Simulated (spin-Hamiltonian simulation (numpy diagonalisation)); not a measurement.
# Simulated EPR of trapped hydrogen

A spin Hamiltonian for a trapped hydrogen atom, solved numerically at 9.6 GHz and averaged over a powder, gives this EPR spectrum. It is a simulation with set parameters, not a fit to a sample.

Parameters: spin S = 1/2; g = 2.0038; A(¹H) = 1387, 1389 and 1393 MHz along x, y and z; one neighbouring Ga atom with an isotropic coupling of 106 MHz and a dipolar one of 2.60 MHz to ⁶⁹Ga; line width 0.8 mT from peak to peak.

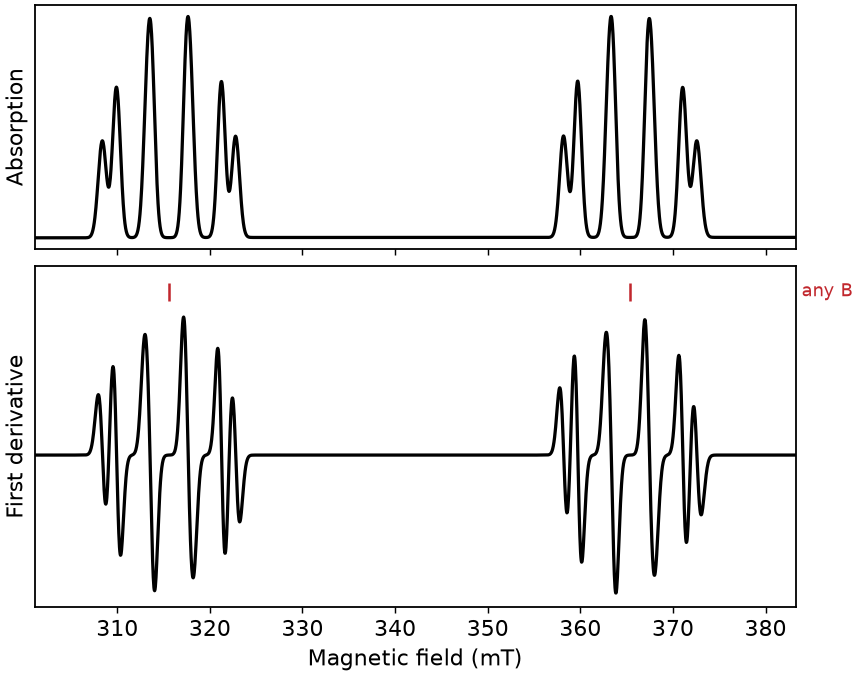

The marks above the curve show the computed positions, which hardly depend on the direction of the field, the nucleus included, without the splitting by neighbouring nuclei.

## Read from the plot

1. How do the two marks give the size of the hyperfine constant?

## Answers

1. They run from 315.5 to 365.5 mT, 49.93 mT a step. With g = 2.004, |A| = g μ_B ΔB / h = 1400 MHz, close to the 1393 MHz put in.
